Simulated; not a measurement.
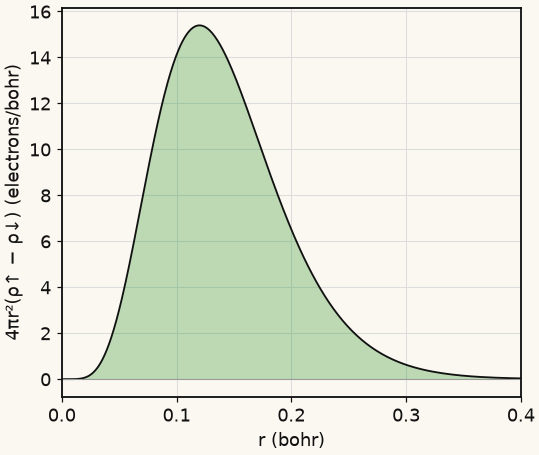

The Po⁶⁴⁺ ion in the configuration [Ar] 3d2 (high spin). Computed with the in-house radial solver: scalar-relativistic Kohn-Sham, PBE, spin-polarised, spherical densities, finite nucleus.

The plot shows the radial spin density.

Q: What does the plot show?

Answer: The curve integrates to 2 unpaired electrons, held by 3d (+2). Its largest value, 15.4 electrons/bohr, lies near r = 0.12 bohr. Regions of the opposite sign are negligible.

Cost: the run behind this took 0.15 s of wall time on one thread (processor not recorded).
